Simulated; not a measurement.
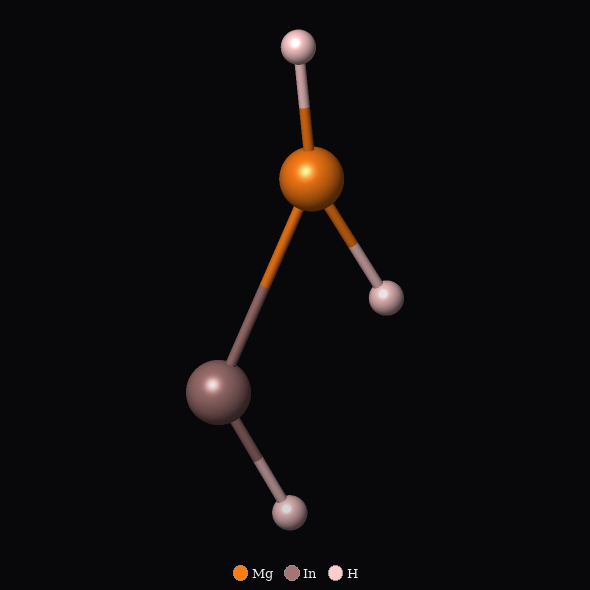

The structure as it stands in the input.

The calculation was set up as follows.

```yaml
crystal:
  periodic: [false, false, false]
  atoms:
    - {symbol: Mg, position_ang: [-0.491344, 0.845320, -0.940713]}
    - {symbol: In, position_ang: [-0.092183, -1.461345, 0.746703]}
    - {symbol: H, position_ang: [1.140344, -1.721131, 2.045887]}
    - {symbol: H, position_ang: [-1.314259, 1.673825, -2.181373]}
    - {symbol: H, position_ang: [0.762720, 0.623392, 0.357215]}
basis:
  gaussian: {orbitals: def2-TZVP}
hamiltonian: {xc: pbe0, dispersion: d4}
relax: {f_tol: 0.005, max_steps: 200}
```

It was started with:

```sh
dft run in.yaml --threads 2 --pin off --events-out ev --progress --plain --max-ram 4352MiB
```

Result (its end):

```
mean field -10662.94160724 eV, -391.8558764645 hartree, gradient 4.9e-5 eV, S^2 0.000000; 1 other end points of the search recorded, 0 dependent functions left out
the calculation of the forces begins
reference -10662.94164934 eV, -391.8558780116 hartree; 18, 18 occupied and 82, 82 virtual orbitals, 991 factors
Total energy: -10663.01313830 eV, -391.8585051828 hartree
Atom 0 at    -0.513211     0.801601    -0.936147 Å, force    -0.000153     0.000280    -0.000303 eV/Å
Atom 1 at    -0.059195    -1.403429     0.744466 Å, force     0.000233    -0.000069     0.000257 eV/Å
Atom 2 at     1.114802    -1.734146     2.029482 Å, force    -0.000084    -0.000086    -0.000030 eV/Å
Atom 3 at    -1.296899     1.671452    -2.163829 Å, force    -0.000038     0.000006    -0.000039 eV/Å
Atom 4 at     0.759780     0.624583     0.353746 Å, force     0.000042    -0.000131     0.000114 eV/Å
Dipole moment:    -0.013826    -0.138731     0.066142 e Å
```

Timing: the PBE0-D4/def2-TZVP run behind this (5 atoms in its input) needed 17 s of wall time on 2 threads of Intel Xeon 6975P-C. The host was shared with other jobs. The program was a development build.
